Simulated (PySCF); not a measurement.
## Run report: C₂H₁₁NOSi₂, NMR shielding calculation

- system: C₂H₁₁NOSi₂
- method: GIAO CAM-B3LYP/pcseg-1 NMR shielding, non-relativistic, gas phase (PySCF 2.14.0)

Some settings of this run were made unusual or wrong on purpose. The geometry comes from this level: GFN2-xTB. Figures and captions count atoms from 1; the log counts them from 0 in places.

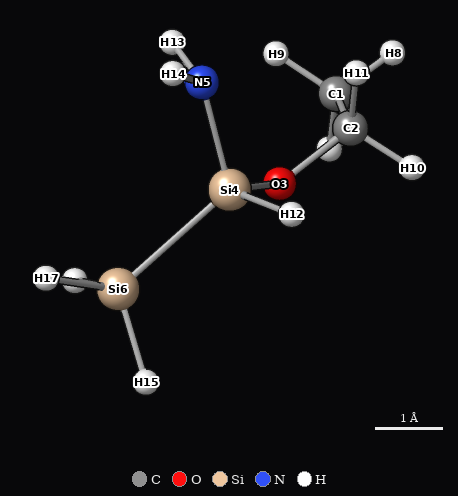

**Figure 1.** The structure (ball-and-stick view, seen at a tilt; atoms are numbered from 1 in the order of the input).

Input file
```
{"job": {"kind": "nmr", "xc": "CAM-B3LYP", "basis": "pcseg-1", "pop": true, "scf": {"aux": "cc-pvdz-ri", "max_cycle": 66}}, "charge": 0, "multiplicity": 1}
C      2.591275     0.042863    -0.682783
C      1.664356     0.376737     0.476992
O      0.465741    -0.336907     0.354350
Si    -1.045707     0.175456     0.652509
N     -1.268000     1.689654    -0.169274
Si    -2.266817    -1.648501    -0.014470
H      2.777201    -1.027811    -0.712359
H      3.536474     0.566649    -0.566582
H      2.133024     0.339480    -1.623251
H      2.132773     0.094928     1.428390
H      1.460809     1.452050     0.499925
H     -1.212589     0.609565     2.051095
H     -0.976520     1.752545    -1.133415
H     -2.143804     2.173530    -0.056964
H     -2.398114    -2.675103     1.024109
H     -1.813147    -2.347946    -1.222989
H     -3.643954    -1.225158    -0.315194
```

The first line tells a small driver script what to run in PySCF; the rest is the geometry in Å.

Launch command:
```bash
OMP_NUM_THREADS=1 python <driver script> task.json out
```

The program's output
```
final grid: 127560 points
cycle   1  E = -791.6255537510  dE =  5.014e-01  |g| = 6.972e-01  |ddm| = 3.883e+00
cycle   2  E = -791.5805200762  dE =  4.503e-02  |g| = 8.817e-01  |ddm| = 1.365e+00
cycle   3  E = -791.7244960220  dE = -1.440e-01  |g| = 6.823e-02  |ddm| = 7.909e-01
cycle   4  E = -791.7251887336  dE = -6.927e-04  |g| = 3.851e-02  |ddm| = 8.258e-02
cycle   5  E = -791.7255046063  dE = -3.159e-04  |g| = 7.787e-03  |ddm| = 4.117e-02
cycle   6  E = -791.7255175054  dE = -1.290e-05  |g| = 2.108e-03  |ddm| = 9.152e-03
cycle   7  E = -791.7255186279  dE = -1.123e-06  |g| = 3.269e-04  |ddm| = 2.323e-03
cycle   8  E = -791.7255186715  dE = -4.363e-08  |g| = 7.999e-05  |ddm| = 8.078e-04
cycle   9  E = -791.7255186742  dE = -2.704e-09  |g| = 1.547e-05  |ddm| = 2.041e-04
cycle  10  E = -791.7255186744  dE = -1.698e-10  |g| = 3.639e-06  |ddm| = 6.462e-05
converged SCF energy = -791.7255186744

GIAO shielding tensors (ppm)
atom      isotropic    diamagn.    paramagn.     s11        s22        s33       span
  0 C      173.235     246.122     -72.887    153.946    171.530    194.228     40.283
  1 C      134.398     241.270    -106.873    100.010    125.485    177.698     77.688
  2 O      292.067     400.962    -108.896    265.537    290.763    319.899     54.362
  3 Si     357.524     881.583    -524.059    315.439    362.308    394.825     79.386
  4 N      248.728     317.072     -68.344    211.429    257.713    277.042     65.613
  5 Si     464.802     881.908    -417.106    448.037    464.542    481.827     33.790
  6 H       30.221      29.491       0.730     26.734     28.618     35.310      8.575
  7 H       30.836      27.378       3.457     26.982     27.738     37.787     10.805
  8 H       30.572      30.912      -0.340     26.833     29.823     35.059      8.226
  9 H       27.897      29.158      -1.262     22.498     27.622     33.570     11.072
 10 H       27.464      30.646      -3.182     22.167     28.535     31.690      9.523
 11 H       26.425      30.331      -3.906     23.401     24.286     31.587      8.186
 12 H       31.727      33.277      -1.550     25.042     28.907     41.233     16.192
 13 H       31.777      30.483       1.294     25.077     27.161     43.093     18.016
 14 H       28.810      29.957      -1.146     25.631     26.532     34.268      8.637
 15 H       28.743      31.100      -2.357     25.457     27.192     33.578      8.121
 16 H       29.018      29.692      -0.675     25.748     26.950     34.356      8.608
```

Outcome

| quantity | value |
| --- | --- |
| outcome | converged |
| total energy | −791.725519 hartree |
| HOMO | −8.45 eV |
| LUMO | 1.25 eV |
| dipole moment | 1.66 D |
| isotropic shielding, C | 134.4 to 173.2 ppm |
| isotropic shielding, O | 292.1 ppm |
| isotropic shielding, Si | 357.5 to 464.8 ppm |
| isotropic shielding, N | 248.7 ppm |
| isotropic shielding, H | 26.4 to 31.8 ppm |
| hardware | 1 CPU thread, shared host |
| wall time | 23 s |
| peak memory | 0.63 GiB |

Some settings of this run were drawn to be unusual or wrong. It converged; results that depend on the unusual settings are not reference values.

Hardware used: one thread of Arm Neoverse V1. The machine was shared with other jobs.
